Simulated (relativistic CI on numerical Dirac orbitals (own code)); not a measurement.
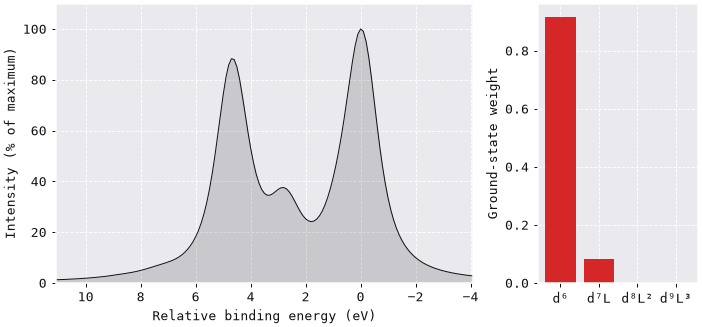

1s photoemission of nominal Fe²⁺ (d⁶) with Δ = 5.9, U_dd = 7.2, U_pd = 9, 10Dq = 0.9 (ligand 1.2), V(eg) = 1.5, V(t2g) = −0.7 eV, final-state hopping scaled by 0.9. Charge-transfer multiplet model of a cubic metal–ligand cluster, up to 3 ligand holes (L), atomic integrals computed for Dirac–Coulomb–Breit ions and scaled by 0.8, 300 K, Voigt broadening (Lorentzian 1.1 eV, Gaussian 0.6 eV). Energies are counted from the highest peak in the lower part of the range.

**What does the figure show?**

The main maxima lie at 0.0 eV (100), 2.8 eV (38) and 4.7 eV (88), heights in % of the largest. The ground state is 92 % d⁶ and 8 % d⁷L, with 6.08 d electrons and S = 2.00.
